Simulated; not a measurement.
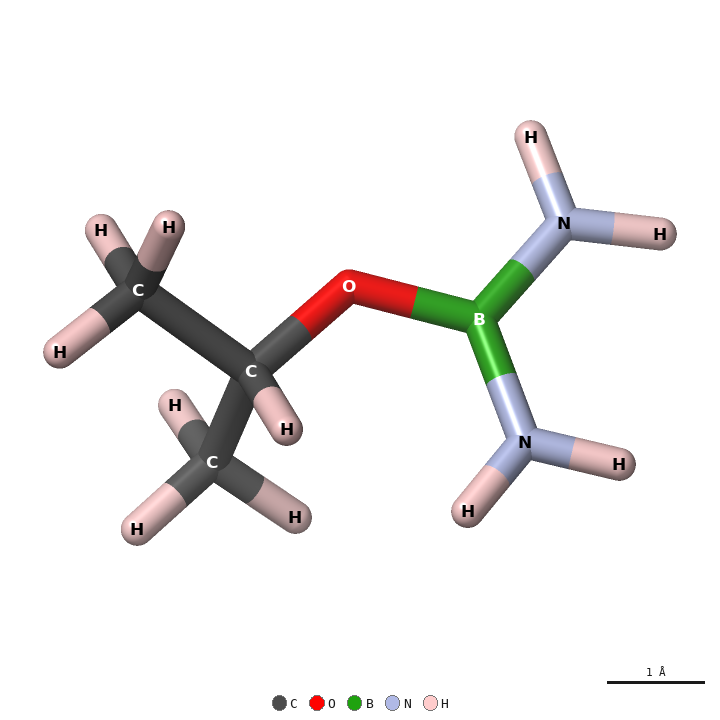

The picture shows the input geometry.

Input:

```yaml
crystal:
  periodic: [false, false, false]
  atoms:
    - {symbol: C, position_ang: [1.767703, -1.261843, -0.722111]}
    - {symbol: C, position_ang: [0.860589, -0.111474, -0.340270]}
    - {symbol: C, position_ang: [0.644762, 0.850600, -1.494458]}
    - {symbol: O, position_ang: [-0.370229, -0.658507, 0.081743]}
    - {symbol: B, position_ang: [-1.228915, -0.005430, 0.941668]}
    - {symbol: N, position_ang: [-0.929513, 1.262852, 1.509759]}
    - {symbol: N, position_ang: [-2.442113, -0.678490, 1.232111]}
    - {symbol: H, position_ang: [1.324866, -1.829927, -1.543914]}
    - {symbol: H, position_ang: [1.906438, -1.936441, 0.124430]}
    - {symbol: H, position_ang: [2.746119, -0.895262, -1.040936]}
    - {symbol: H, position_ang: [1.330257, 0.427585, 0.496359]}
    - {symbol: H, position_ang: [1.591670, 1.290357, -1.817635]}
    - {symbol: H, position_ang: [-0.032363, 1.658388, -1.209414]}
    - {symbol: H, position_ang: [0.203140, 0.319951, -2.341685]}
    - {symbol: H, position_ang: [-0.073758, 1.757480, 1.345640]}
    - {symbol: H, position_ang: [-1.529973, 1.713265, 2.174505]}
    - {symbol: H, position_ang: [-2.646711, -1.571245, 0.823534]}
    - {symbol: H, position_ang: [-3.159568, -0.320560, 1.832472]}
basis:
  gaussian: {orbitals: "6-31G*"}
magnetization: {spin_polarized: true, initial_magnetization: 0}
hamiltonian: {xc: {name: BLYP}, dispersion: d3bjatm}
md: {timestep: 1 fs, n_steps: 30, ensemble: nve, temperature: 700, initial_velocities: maxwell_boltzmann, seed: 744}
```

Command:

```sh
dft run in.yaml --threads 2 --pin off --events-out ev --progress --plain --max-ram 32768MiB --backend cpu
```

Result (its end):

```
mean field -8992.16763869 eV, -330.4560656116 hartree, gradient 2.8e-5 eV, S^2 0.000000; 1 other end points of the search recorded, 0 dependent functions left out
the calculation of the forces begins
reference -8992.16796259 eV, -330.4560775149 hartree; 28, 28 occupied and 99, 99 virtual orbitals, 1629 factors
md step    30: t =    30.00 fs  T =   328.2 K  F+E_penalty+E_count = -8992.93403741 eV  E_kin = 0.678730 eV  conserved = -8992.25530745 eV  (34 SCF iters, 3 dispersion substeps)
Total energy: -8992.93436132 eV, -330.4842421486 hartree
Atom 0 at     1.790570    -1.216587    -0.705406 Å, force    -2.331087    -2.982793     0.285504 eV/Å
Atom 1 at     0.833963    -0.112487    -0.356595 Å, force     1.408619     0.705049     1.337274 eV/Å
Atom 2 at     0.562248     0.844492    -1.485206 Å, force    -1.242411    -2.699441    -1.035653 eV/Å
Atom 3 at    -0.353392    -0.659623     0.157383 Å, force     0.256002    -1.349196    -1.063279 eV/Å
Atom 4 at    -1.250569    -0.003633     0.926125 Å, force    -0.681788     1.200174     1.510009 eV/Å
Atom 5 at    -0.768697     1.274022     1.519517 Å, force    -3.518388    -0.397961     2.074385 eV/Å
Atom 6 at    -2.518396    -0.737427     1.195688 Å, force     2.022636    -0.399428    -1.051133 eV/Å
Atom 7 at     1.436181    -1.810978    -1.589439 Å, force     0.284891     0.401623     0.204424 eV/Å
Atom 8 at     1.822713    -1.974925     0.133468 Å, force     0.007376     0.654674    -0.436081 eV/Å
Atom 9 at     2.753232    -0.867983    -0.846024 Å, force     2.383284     0.906196    -0.606088 eV/Å
Atom 10 at     1.432897     0.463110     0.421387 Å, force    -0.842886    -0.158845    -0.000351 eV/Å
Atom 11 at     1.470419     1.265023    -1.781419 Å, force     1.744777     0.893354    -1.045093 eV/Å
Atom 12 at    -0.085476     1.591650    -1.152796 Å, force    -1.381186     1.655248     0.490630 eV/Å
Atom 13 at     0.045972     0.255126    -2.315680 Å, force     0.614693     0.783757     0.500257 eV/Å
Atom 14 at    -0.074409     1.827333     1.078813 Å, force     0.779761     0.629470    -0.427888 eV/Å
Atom 15 at    -1.380763     1.847466     2.223674 Å, force     1.405687    -1.268068    -1.768739 eV/Å
Atom 16 at    -2.589985    -1.584790     0.544276 Å, force    -0.376118     1.570800     1.147389 eV/Å
Atom 17 at    -3.352344    -0.189626     1.348984 Å, force    -0.533862    -0.144614    -0.115569 eV/Å
Dipole moment:    -0.057669     0.363458    -0.163411 e Å
```

The calculation finished and met its thresholds.

Cost: the run behind this (18 atoms in its input) took 2 min of wall time on 2 threads of AMD EPYC 7R13. The host was shared with other jobs. The program was a development build.
